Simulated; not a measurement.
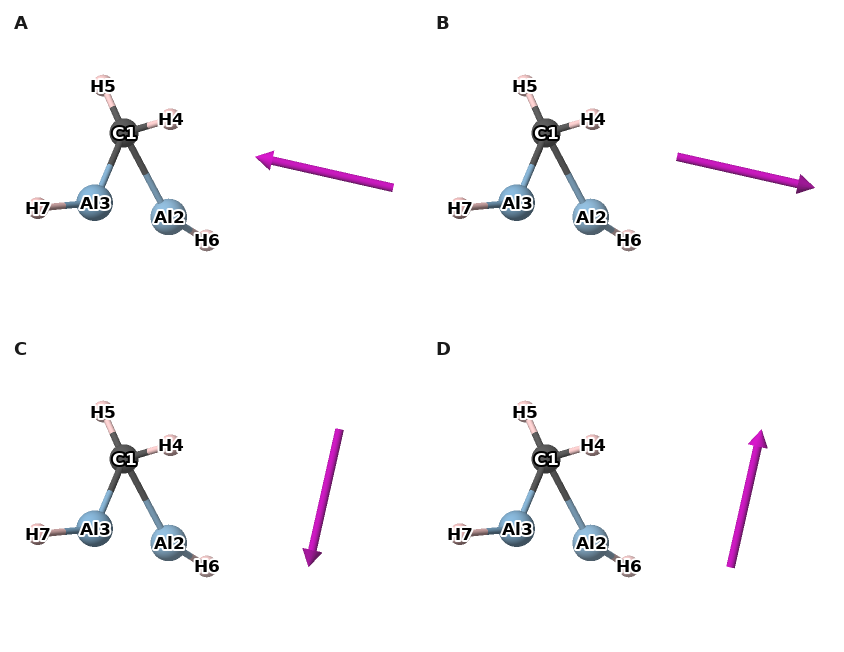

The same molecule four times, each with an arrow. The geometry was computed by an optimisation with PBE0-D4/def2-TZVP. No frequency run is at hand to confirm it as a minimum. Level of theory: RKS PBE0-D4/def2-TZVP.

**Which arrow points along the dipole moment, from the negative to the positive end?**

D. The dipole moment is 0.35 D; it points from the side of H6, H7 to the side of H5 (the outermost atoms at the two ends).

Run time: the PBE0-D4/def2-TZVP relaxation behind this (7 atoms in its input) needed 30 s of wall time on 2 threads of Arm Neoverse V1. The host was shared, so the time is rough. The program was a development build.
